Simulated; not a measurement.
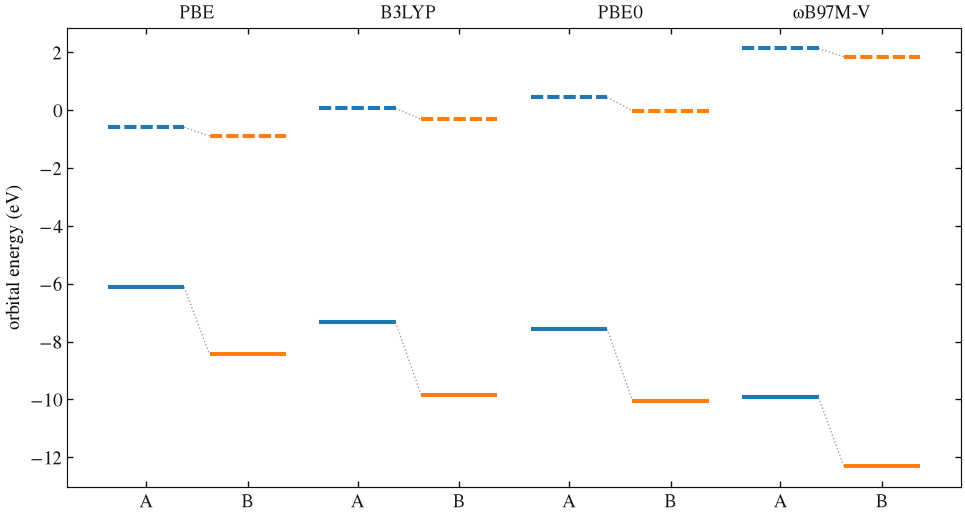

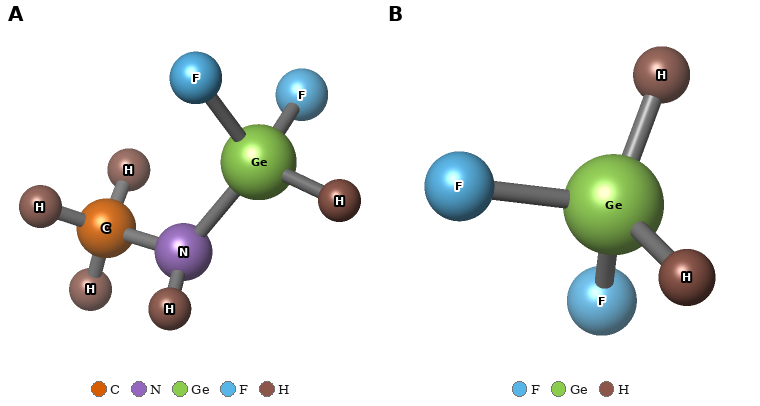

One change: A, CH₅F₂GeN (SMILES C[NH][GeH]([F])[F]), becomes B, GeH₂F₂ (SMILES [F][GeH2][F]). CH₄N (bound through N) on Ge is replaced by H. HOMO (solid) and LUMO (dashed) computed in def2-TZVPP at PBE0-D4/def2-TZVP geometries, both minima by their frequencies, gas phase. Empty levels above zero depend strongly on the basis.

What does the change do to HOMO and LUMO?

Answer. PBE: the HOMO falls by 2.33 eV, the LUMO falls by 0.31 eV, and the separation goes from 5.53 to 7.55 eV. B3LYP: the HOMO falls by 2.50 eV, the LUMO falls by 0.38 eV, and the separation goes from 7.40 to 9.52 eV. PBE0: the HOMO falls by 2.48 eV, the LUMO falls by 0.46 eV, and the separation goes from 8.01 to 10.02 eV. ωB97M-V: the HOMO falls by 2.39 eV, the LUMO falls by 0.29 eV, and the separation goes from 12.07 to 14.17 eV.

Do the functionals agree on the effect?

Answer. They agree on the direction for both levels; the HOMO shift lies between −2.50 and −2.33 eV and the LUMO shift between −0.46 and −0.29 eV, while the separations themselves differ by up to 6.6 eV between functionals.

Known limits of this run: one conformer of each flexible molecule.
